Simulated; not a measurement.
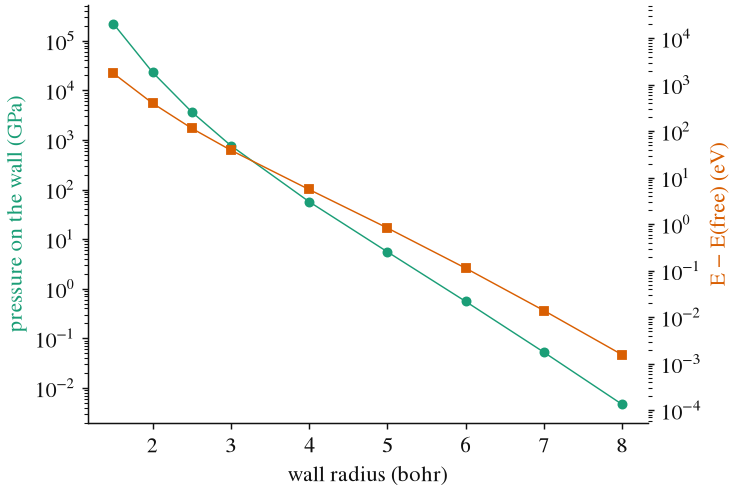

System: the bohrium ion Bh²⁺, configuration [Rn] 5f14 6d4 7s1 (high spin). It is put inside a hard spherical wall of varying radius. The calculation used the in-house radial solver at this level: scalar-relativistic Kohn-Sham, PBE, spin-polarised, spherical densities, point nucleus. The plot shows the pressure on the wall (left axis) and the energy above the free species (right axis).

Question: How do pressure and energy grow as the wall closes in?

Answer: The pressure grows from 0.0047 GPa at 8 bohr through 57 GPa at 4 bohr to 220000 GPa at 1.5 bohr, and the energy above the free species from 0.00157 eV through 5.61 eV to 1762 eV. The pressure is −dE/dV with V = 4πR³/3.

Cost: 11 timed runs behind this needed 0.35 to 0.41 s of wall time each (median 0.39 s), on one thread (processor not recorded).
